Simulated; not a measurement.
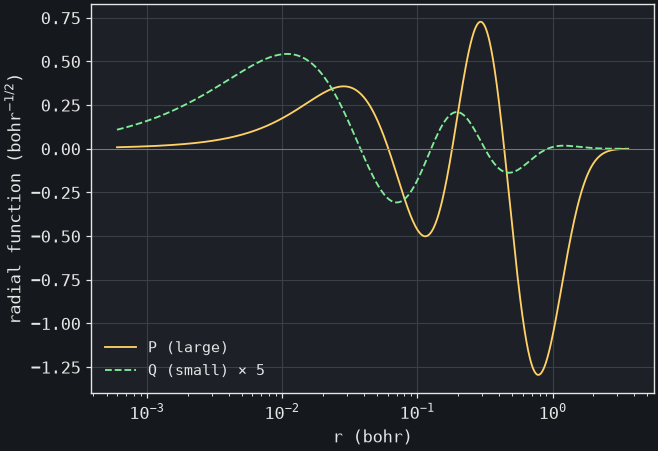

The Po⁷⁺ ion in the configuration [Xe] 4f14 5d9 (5d3/2: 4, 5d5/2: 5). Method: Dirac Kohn-Sham, LDA (Slater exchange, Perdew-Wang correlation), spin-unpolarised, spherical densities, finite nucleus; computed with the in-house radial solver.

The plot shows the large and small radial components of one occupied spinor.

Question: Which spinor (n, l, j) is it?

Answer: It is 5p1/2. The spinor has κ = 1: the large component has l = 1 and 3 radial nodes (r = 0.0609, 0.180 and 0.438 bohr), the small one has l = 0. The small component carries 0.072 % of the norm; ⟨r⟩ = 0.851 bohr and the eigenvalue is −215.9 eV. The nodes of P give n − l − 1 and its extent picks the shell; Q has as many nodes as P for κ < 0 and one more for κ > 0.

Time and hardware: the run behind this took 0.12 s of wall time on one thread (processor not recorded).
